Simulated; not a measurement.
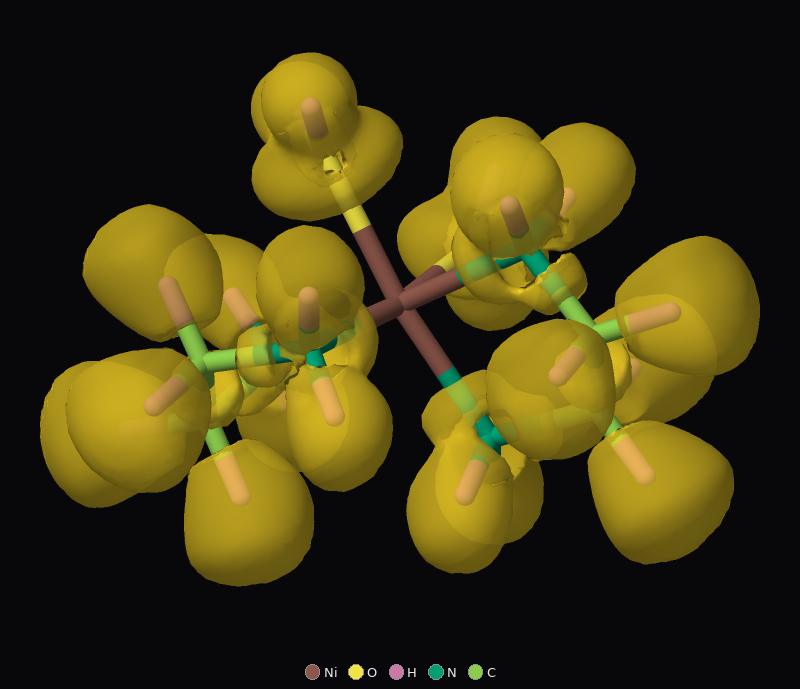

*C4H20N4NiO2 (charge +2, triplet). Isosurface of the electron localisation function at 0.75 (yellow), seen at a tilt. Core shells and regions of very low density are left out.*

Geometry: PBE-D4/def2-SVP; not at a stationary point (largest force 1.0 eV/Å).

The calculation used UKS PBE0-D4/def2-TZVP.

```xyz
31

Ni    0.2875    0.0002    0.2871
O     0.4040    0.0095    2.4805
H     1.0783    0.4730    3.0160
H    -0.1167   -0.5009    3.1313
O     2.4802   -0.0141    0.4035
H     3.0106   -0.4612    1.0929
H     3.1338    0.4899   -0.1199
N    -1.8128    0.1694    0.4186
C    -2.1074    1.5549    0.8793
C    -1.1913    2.5235    0.1463
N     0.2205    2.1104    0.3666
H    -2.2801    0.0068   -0.4874
H    -2.2575   -0.5070    1.0572
H    -3.1718    1.8301    0.7281
H    -1.9086    1.5955    1.9696
H    -1.3930    2.4970   -0.9454
H    -1.3833    3.5650    0.4789
H     0.5115    2.4089    1.3105
H     0.8396    2.6291   -0.2739
N     0.3679   -2.1099    0.2202
C     0.1472   -2.5234   -1.1914
C     0.8793   -1.5547   -2.1081
N     0.4185   -0.1692   -1.8132
H     1.3129   -2.4057    0.5103
H    -0.2709   -2.6301    0.8396
H     0.4806   -3.5647   -1.3833
H    -0.9446   -2.4978   -1.3927
H     1.9698   -1.5951   -1.9102
H     0.7273   -1.8299   -3.1724
H    -0.4879   -0.0069   -2.2798
H     1.0565    0.5074   -2.2587
```

Describe the localisation domains.

Answer. At this value the surface marks out two regions between bonded C–C atoms (shared pairs), eight regions around hydrogen nuclei, four joined regions spread over several atoms (H, N), in which their bonds and any lone pairs are merged and two joined regions spread over several atoms (H, O), in which their bonds and any lone pairs are merged.

Values along some short contacts:
C–N (1.49 Å): the ELF peaks at about 0.95 between the atoms (a covalent bond). C–C (1.52 Å): the ELF peaks at about 0.95 between the atoms (localised, covalent bonding).

Run time: the PBE0-D4/def2-TZVP single point behind this (31 atoms in its input) took 8.5 s of wall time on one NVIDIA H100 GPU, with 2 threads of AMD EPYC 7R13. Command: `dft run in.yaml --threads 2 --pin off --events-out ev --progress --plain --max-ram 22528MiB --backend cuda --devices 0, --max-vram 18GiB`. The host and GPU were shared with other jobs. The program was a development build.
